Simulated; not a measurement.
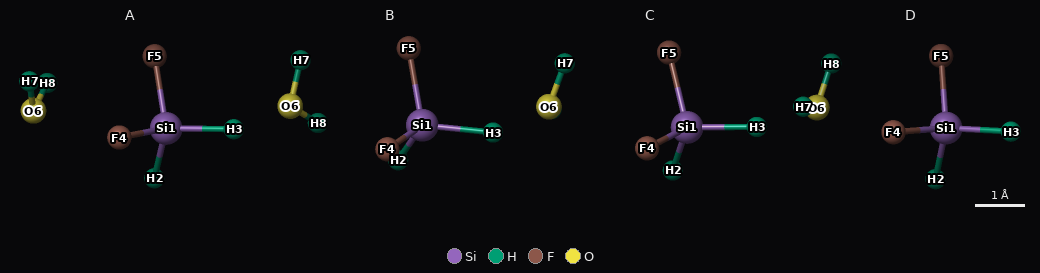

4 geometries from one relaxation of SiH4OF2, in shuffled order. Style: ball-and-stick. Shown at a tilt.

The run was meant to prepare an end point of a later path (reaction) calculation, from a guessed geometry; whether the relaxed structure still is that end point isn't judged here.

The calculation used an electronic-structure code, RKS B3LYP/def2-SVP. Settings: no spin polarisation; force threshold 0.03 eV/Å; at most 50 steps.

**Order the frames from highest to lowest energy.**

B, C, A, D. They are steps 0, 6, 14, 22, at +0.213 eV, +0.084 eV, +0.051 eV relative to the last. The atom that moves furthest after the best rigid fit is H8 (1.26 Å). Largest moves by element: H 1.26 Å, F 0.63 Å, O 0.34 Å, Si 0.15 Å. Among the contacts that change: O6–H8 0.984 → 0.968 Å, Si1–F4 1.610 → 1.625 Å, Si1–H2 1.467 → 1.472 Å. Bond angles that change, for instance: H2–Si1–F5 108.4° → 111.6°. Over 19 accepted moves (22 points after the start) the energy falls by 0.213 eV. Largest force component: 0.82 eV/Å at the start, 0.011 eV/Å at the end. The line search rejected the trial steps at points 5, 15, 20 of the run, counted from 0. The forces were under the threshold at step 19 (counted from 0), but the run went on from there. The run took 63 s on 1 thread of Arm Neoverse V1, with other jobs on the host, peak memory 0.15 GiB.
